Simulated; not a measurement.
# Calculations on BH$_{3}$OClF

## 1. Relaxation

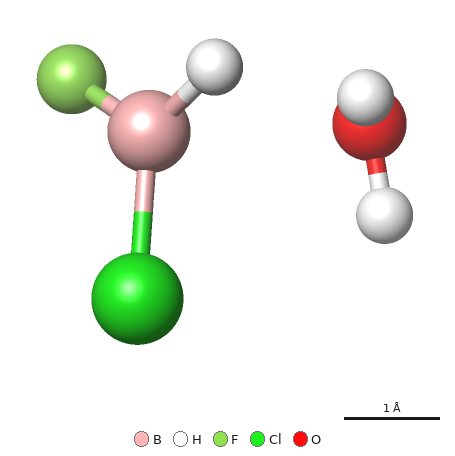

This is the input geometry for a relaxation of BH3OClF. The picture is a ball-and-stick view, seen at a tilt.

The run was meant to prepare an end point of a later path (reaction) calculation, from a guessed geometry; whether the relaxed structure still is that end point isn't judged here.

Level of theory: RKS BLYP/def2-SVP.

Input file:
```yaml
crystal:
  periodic: [false, false, false]
  atoms:
    - { symbol: B, position_ang: [0.036254, 0.310676, -0.043166] }
    - { symbol: H, position_ang: [-0.012422, 0.352676, 1.154896] }
    - { symbol: F, position_ang: [1.190837, 0.407761, -0.681498] }
    - { symbol: Cl, position_ang: [-1.458223, 0.338657, -1.016343] }
    - { symbol: O, position_ang: [-0.022552, -2.172976, 0.730699] }
    - { symbol: H, position_ang: [-0.87161, -2.378239, 0.286851] }
    - { symbol: H, position_ang: [-0.287583, -1.480454, 1.391061] }
basis:
  gaussian: { orbitals: def2-SVP }
hamiltonian:
  xc: blyp
relax:
  f_tol: 0.03
  max_steps: 50
```

Launched with:
```bash
dft run input.yaml --threads 1 --pin off --max-ram 2048MiB --backend cpu --events-out ev --progress --plain --runs-dir out
```

### Where does the relaxation end?

Over 11 accepted moves (13 points after the start) the energy falls by 27.1 kJ/mol. The largest force component goes from 0.64 to 0.013 eV/Å. The line search rejected the trial steps at points 2, 8 of the run, counted from 0. The atom that moves furthest after the best rigid fit is O5 (0.51 Å). By element the largest moves are O 0.51 Å, H 0.45 Å, B 0.32 Å, F 0.32 Å, Cl 0.28 Å. Among the contacts that change: B1–O5 2.602 → 1.775 Å, B1–Cl4 1.784 → 1.864 Å, B1–F3 1.323 → 1.351 Å, B1–H2 1.200 → 1.217 Å. Among the angles between lasting bonds that change: H2–B1–Cl4 120.7° → 115.1°, F3–B1–Cl4 117.8° → 114.6°, H6–O5–H7 102.5° → 105.4°. The run took 17 s on 1 thread of Intel(R) Xeon(R) 6975P-C (Granite Rapids), with other jobs on the host, peak memory 0.16 GiB.

The structure at the end:

```xyz
7

B     0.0386    0.0196    0.0905
H     0.0076    0.5878    1.1665
F     1.1671    0.0924   -0.6485
Cl   -1.5403    0.1052   -0.8961
O    -0.0072   -1.6834    0.5878
H    -0.7308   -2.0401    0.0192
H    -0.3604   -1.7033    1.5032
```

The end point in the same view:

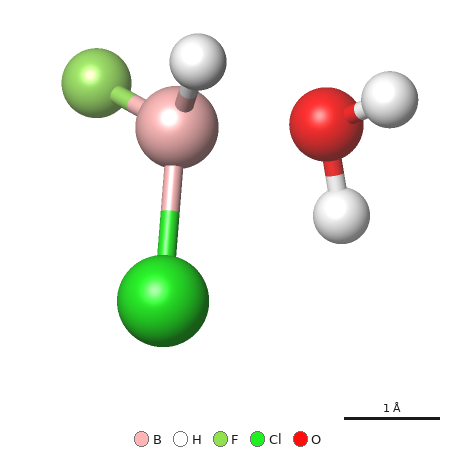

## 2. Relaxation

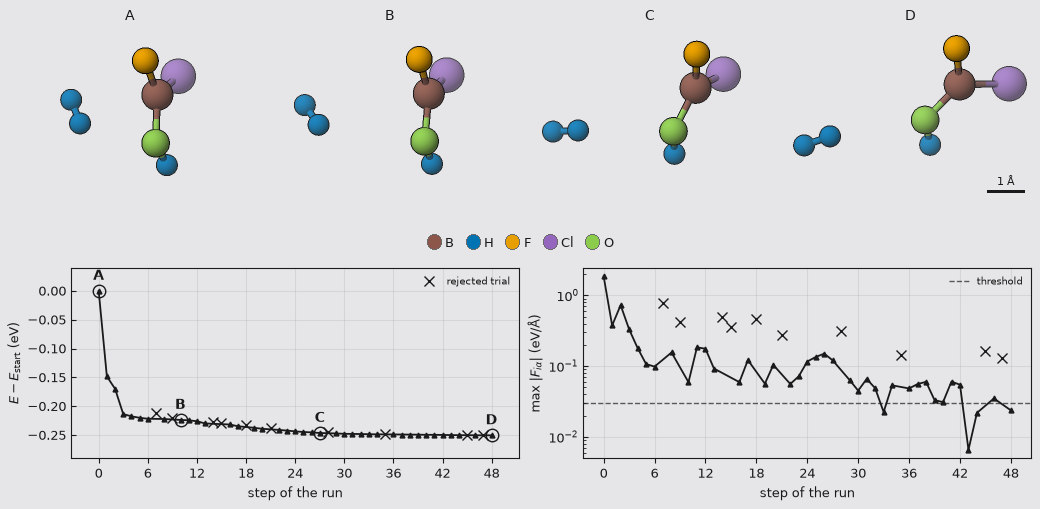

Frames of a relaxation of BH3OClF, marked on the history of the run. A ball-and-stick model, seen face on.

The run was meant to prepare an end point of a later path (reaction) calculation, from a guessed geometry; whether the relaxed structure still is that end point isn't judged here.

Level of theory: RKS BLYP/def2-SVP.

Input file:
```yaml
crystal:
  periodic: [false, false, false]
  atoms:
    - { symbol: B, position_ang: [-0.041268, -0.50567, -0.422683] }
    - { symbol: H, position_ang: [-0.05534, 0.125134, 1.892463] }
    - { symbol: F, position_ang: [1.074399, 0.211366, -0.492182] }
    - { symbol: Cl, position_ang: [-1.581298, 0.233556, -0.953162] }
    - { symbol: O, position_ang: [0.044243, -1.819651, -0.006044] }
    - { symbol: H, position_ang: [-0.819189, -2.274, -0.039353] }
    - { symbol: H, position_ang: [-0.046848, -0.592636, 1.843461] }
basis:
  gaussian: { orbitals: def2-SVP }
hamiltonian:
  xc: blyp
relax:
  f_tol: 0.03
  max_steps: 50
```

Run as
```bash
dft run input.yaml --threads 1 --pin off --max-ram 2048MiB --backend cpu --events-out ev --progress --plain --runs-dir out
```

> What happens along the run?

H2 moves most after the best rigid fit: 1.81 Å. Largest moves by element: H 1.81 Å, Cl 1.47 Å, F 0.92 Å, O 0.80 Å, B 0.67 Å. Near-neighbour distances that change, for instance: H2–H7 0.719 → 0.767 Å, B1–O5 1.381 → 1.357 Å. The energy falls by 0.250 eV in 38 accepted moves (48 points after the start). The largest force component goes from 1.9 to 0.024 eV/Å. The line search rejected the trial steps at points 7, 9, 14, 15, 18, 21, 28, 35 and more of the run, counted from 0. The forces were under the threshold at step 33 (counted from 0), but the run went on from there. Cost: 53 s on 1 thread of Intel(R) Xeon(R) 6975P-C (Granite Rapids) (shared host), peak memory 0.17 GiB. From step 0 to 10: H2 moves most (0.76 Å), energy −0.224 eV. From step 10 to 27: H2 moves most (0.71 Å), energy −0.023 eV. From step 27 to 48: Cl4 moves most (0.83 Å), energy −0.004 eV.

| step | E − E(0), eV | largest force component, eV/Å | note |
| --- | --- | --- | --- |
| 0 | 0.0000 | 1.8537 |  |
| 1 | -0.1484 | 0.3756 |  |
| 2 | -0.1697 | 0.7275 |  |
| 3 | -0.2136 | 0.3317 |  |
| 4 | -0.2175 | 0.1805 |  |
| 5 | -0.2201 | 0.1070 |  |
| 6 | -0.2217 | 0.0984 |  |
| 7 | -0.2118 | 0.7703 | rejected |
| 8 | -0.2222 | 0.1558 |  |
| 9 | -0.2207 | 0.4262 | rejected |
| 10 | -0.2238 | 0.0592 |  |
| 12 | -0.2260 | 0.1759 |  |
| 14 | -0.2274 | 0.4969 | rejected |
| 16 | -0.2317 | 0.0593 |  |
| 18 | -0.2320 | 0.4604 | rejected |
| 20 | -0.2392 | 0.1039 |  |
| 22 | -0.2410 | 0.0559 |  |
| 24 | -0.2436 | 0.1161 |  |
| 26 | -0.2453 | 0.1500 |  |
| 28 | -0.2440 | 0.3087 | rejected |
| 30 | -0.2478 | 0.0450 |  |
| 32 | -0.2482 | 0.0488 |  |
| 34 | -0.2487 | 0.0535 |  |
| 36 | -0.2489 | 0.0483 |  |
| 38 | -0.2492 | 0.0600 |  |
| 40 | -0.2495 | 0.0309 |  |
| 42 | -0.2497 | 0.0545 |  |
| 44 | -0.2502 | 0.0218 |  |
| 46 | -0.2503 | 0.0349 |  |
| 48 | -0.2505 | 0.0237 |  |

Limits of the set-up: the start holds two separate molecules, 2.2 Å apart at their closest, whose relative position is a soft coordinate and is computed without a dispersion correction.

## 3. Path

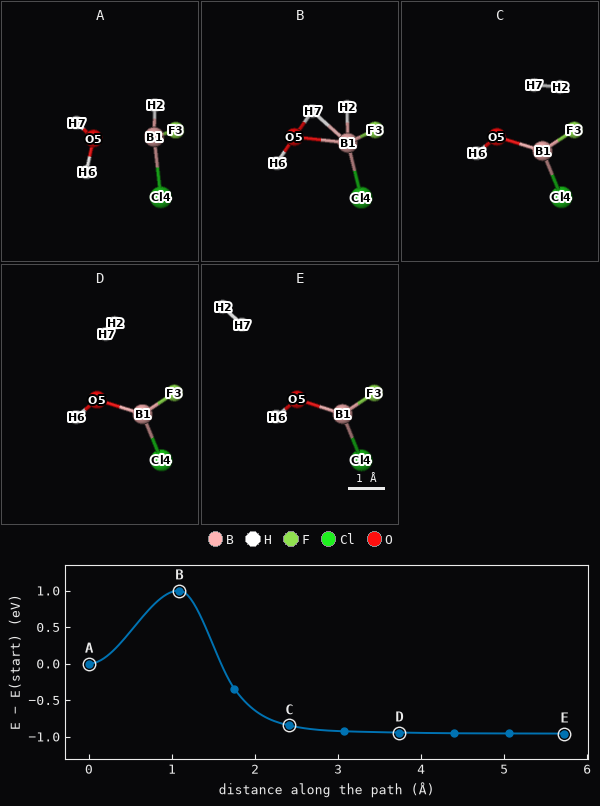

A nudged-elastic-band calculation for BH3OClF. Images are numbered from 0 (start) to 8 (end). Frames A to E are images 0, 1, 3, 5, 8. The picture is a ball-and-stick view, seen at a tilt.

All numbers below come from RKS BLYP/def2-SVP. Run with 7 movable images; climbing image; force threshold 0.03 eV/Å; iteration limit 60; starting path through a guess of the saddle point.

What happens along the path, and what is the barrier?

The highest point, image 1, lies 1.00 eV above the start and 1.96 eV above the end; the end is at −0.96 eV relative to the start. Breaking: B1–H2 (1.22 → 1.39 at the top → 4.58 Å), O5–H7 (0.98 → 1.27 at the top → 2.64 Å). Forming: B1–O5 (1.77 → 1.56 at the top → 1.36 Å), H2–H7 (2.34 → 1.06 at the top → 0.77 Å). The band converged in 22 iterations, with a climbing image at the top. At the top, the vibrational analysis gives one imaginary mode (1318i cm⁻¹), as a transition state must have.

Cost: 2.3 min on 1 thread of Intel(R) Xeon(R) 6975P-C (Granite Rapids), with other jobs on the host, peak memory 0.16 GiB.
